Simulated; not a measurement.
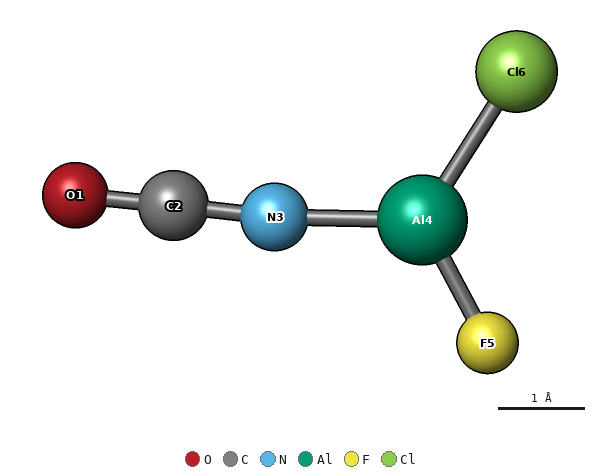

Figure 1. The input geometry (ball-and-stick view, seen at an oblique angle; atoms are numbered from 1 in the order of the input). Sticks mark near contacts.

# Single-point calculation, with input and output: CAlClFNO

The run: single-point calculation of CAlClFNO. Method and program: wB97X/cc-pVDZ, RKS.

The geometry comes from this level: PBE0-D4/def2-TZVP.

### The input
```yaml
crystal:
  periodic: [false, false, false]
  atoms:
    - {symbol: O, position_ang: [-1.726000, -0.301300, 2.353900]}
    - {symbol: C, position_ang: [-1.034500, -0.244700, 1.421600]}
    - {symbol: N, position_ang: [-0.321400, -0.196300, 0.461800]}
    - {symbol: Al, position_ang: [0.694800, 0.033100, -0.933400]}
    - {symbol: F, position_ang: [1.379200, -1.268200, -1.642400]}
    - {symbol: Cl, position_ang: [1.050000, 1.913400, -1.707800]}
basis:
  gaussian:
    orbitals: cc-pVDZ
hamiltonian:
  xc: {name: wB97X}
accuracy: high
output: {orbitals: {seedname: orbitals}}
```

Launch command:
```bash
dft run molecule.yaml --threads 1 --pin off --max-ram 3480MiB --events-out events.jsonl --progress --plain --runs-dir runs
```

### Output
```
Functional definition: wB97X
  name "wB97X"
  parameter omega = 0.3/bohr
  parameter cx = 0.157706
  parameter cx1 = 0.726479
  parameter cx2 = 1.04760
  parameter cx3 = -5.70635
  parameter cx4 = 13.2794
  parameter css1 = -4.33879
  parameter css2 = 18.2308
  parameter css3 = -31.7430
  parameter css4 = 17.2901
  parameter cos1 = 2.37031
  parameter cos2 = -11.3995
  parameter cos3 = 6.58405
  parameter cos4 = -3.78132
  exchange = spin_sum(e_x_unif_sr(omega)*poly(b97_u_x, 1 - cx, cx1, cx2, cx3, cx4)) + cx*exact_x_sr(omega)
      + exact_x_lr(omega)
  correlation = spin_sum(e_c_pw_same_spin*poly(b97_u_same, 1, css1, css2, css3, css4))
      + integral(e_c_pw_opposite_spin*poly(b97_u_opposite, 1, cos1, cos2, cos3, cos4))
1929 factors; integrals over basis functions are off by at most 3.1e-9 eV
375 factors; integrals over basis functions are off by at most 1.8e-9 eV
mean field evaluation 1: about -26408.2104 eV, gradient 5.6e1 eV
mean field evaluation 2: about -26408.3688 eV, gradient 5.9e1 eV
mean field evaluation 4: about -26413.7906 eV, gradient 2.4e0 eV
mean field evaluation 8: about -26413.9299 eV, gradient 2.6e-1 eV
mean field evaluation 16: about -26413.9301 eV, gradient 1.8e-4 eV
mean field -26413.93011153 eV, -970.6940275940 hartree, gradient 6.1e-8 eV, S^2 0.000000; 0 other end points of the search recorded, 0 dependent functions left out
reference -26413.93010832 eV, -970.6940274759 hartree; 30, 30 occupied and 62, 62 virtual orbitals, 1929 factors
Total energy: -26413.93010832 eV, -970.6940274759 hartree
```

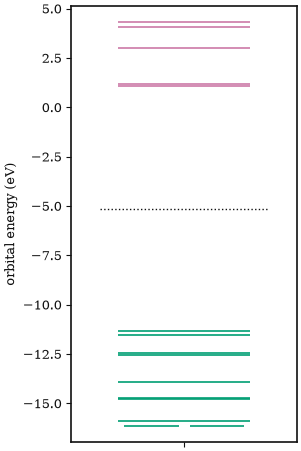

Figure 2. Orbital energies near the frontier; the dotted line parts filled from empty levels, and levels within 0.02 eV of each other stand side by side. Highest filled −11.33 eV, lowest empty 1.07 eV, 12.40 eV apart.

### Results in brief

```tsv
quantity	value
outcome	converged
total energy	−970.694027 hartree
basis functions	92
SCF solution under orbital rotations	stable
HOMO	−11.33 eV
LUMO	1.07 eV
hardware	1 thread of Arm Neoverse V2, 24 GiB of memory available, shared host
wall time	26 s
peak memory	0.56 GiB
```
